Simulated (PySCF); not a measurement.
**Run report: CH$_{3}$NOSi, excited-state calculation**

The run: excited-state calculation of CH$_{3}$NOSi, SMILES O=C=N[SiH3]. Method and program: TDDFT (PBE0)/def2-TZVP, RKS (PySCF 2.14.0).

The geometry comes from this level: PBE0-D4/def2-TZVP.

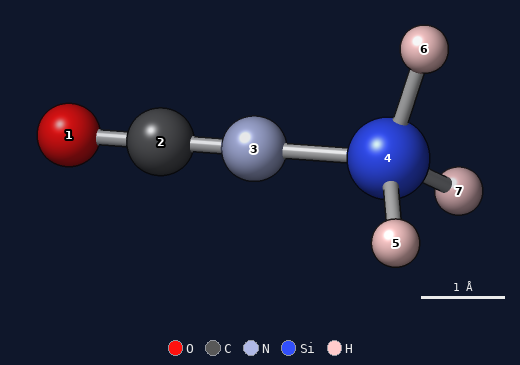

**Figure 1.** The structure as given in the input (ball-and-stick view, seen at a tilt; atoms are numbered from 1 in the order of the input).

Input file (job.py):
```python
from pyscf import gto, dft, tdscf

mol = gto.Mole()
mol.atom = '''
O    1.158900  -2.416100   1.429200
C    0.716600  -1.490800   0.876400
N    0.264700  -0.545500   0.311400
Si  -0.383100   0.810100  -0.495400
H    0.728400   1.598400  -1.077200
H   -1.134700   1.634700   0.479400
H   -1.289500   0.341100  -1.569500
'''
mol.max_memory = 1860
mol.verbose = 3
mol.basis = 'def2-tzvp'
mol.build()

ks = dft.RKS(mol, xc='pbe0')
ks.grids.level = 2
ks.conv_tol = 1e-10
ks.kernel()
if not ks.converged:
    ks = ks.newton().run(ks.mo_coeff, ks.mo_occ)

e_final = ks.e_tot
print('Final energy', e_final)

td = ks.TDDFT()
td.nstates = 3
td.kernel()
td.analyze()
roots = td.e * 27.211386
osc = td.oscillator_strength()
print('state   eV      nm      f')
for i, (w, f) in enumerate(zip(roots, osc), 1):
    print('%3d %9.4f %8.1f %9.5f' % (i, w, 1239.842 / w, f))
```

Command:
```bash
OMP_NUM_THREADS=1 python job.py
```

What the program printed:
```
converged SCF energy = -459.178076421571
Final energy -459.1780764215709
Excitation energies (eV)
[7.32099153 7.4224777  7.42257516]

** Singlet excitation energies and oscillator strengths **
state   eV      nm      f
  1    7.3210    169.4   0.00000
  2    7.4225    167.0   0.00011
  3    7.4226    167.0   0.00012
```

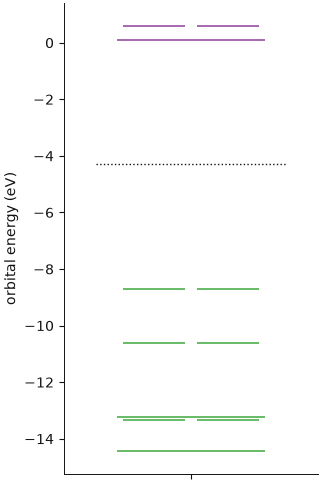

**Figure 2.** Orbital energies near the frontier; the dotted line parts filled from empty levels, and levels within 0.02 eV of each other stand side by side. Highest filled −8.71 eV, lowest empty 0.11 eV, 8.82 eV apart.

Key numbers:

```csv
quantity,value
outcome,converged
total energy,−459.178076 hartree
basis functions,148
HOMO,−8.71 eV
LUMO,0.11 eV
dipole moment,2.09 D
lowest excitation,7.32 eV
hardware,"1 thread of Intel Xeon @ 2.50GHz (Skylake/Cascade Lake), 64 GiB of memory available, shared host"
wall time,5 min
peak memory,1.1 GiB
```
